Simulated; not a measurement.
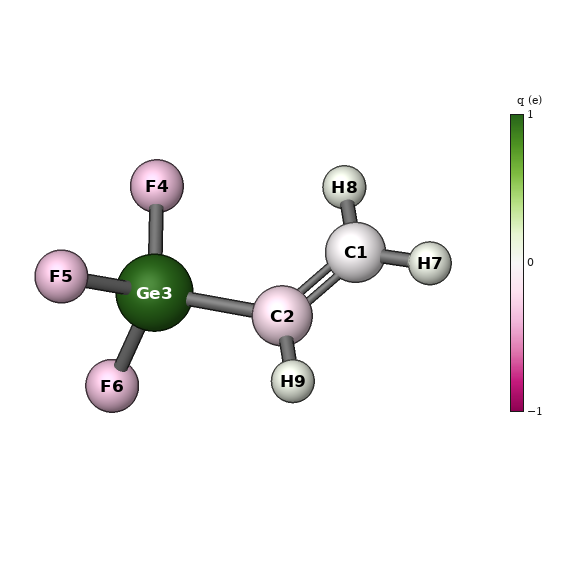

Atoms are coloured by their Mulliken charges. Computed geometry: PBE-D4/def2-SVP optimisation. No frequency run is at hand to confirm it as a minimum. Level of theory: RKS PBE-D4/def2-SVP.

### Which atom carries the highest charge (most positive or least negative)?

Ge3 (0.98 e).

### And the lowest?

F4 (−0.33 e).

Give the Mulliken charges atom by atom.

```json
{"atom": "C1", "value (e)": "−0.02"}
{"atom": "C2", "value (e)": "−0.20"}
{"atom": "Ge3", "value (e)": "0.98"}
{"atom": "F4", "value (e)": "−0.33"}
{"atom": "F5", "value (e)": "−0.32"}
{"atom": "F6", "value (e)": "−0.32"}
{"atom": "H7", "value (e)": "0.07"}
{"atom": "H8", "value (e)": "0.08"}
{"atom": "H9", "value (e)": "0.07"}
```

Mulliken values depend strongly on the basis set and can even reverse the polarity of a bond.

A run of the calculation behind this (9 atoms in its input) took 17 s of wall time on 4 threads of Intel Xeon Platinum 8488C. The host was shared, and the program was a development build.
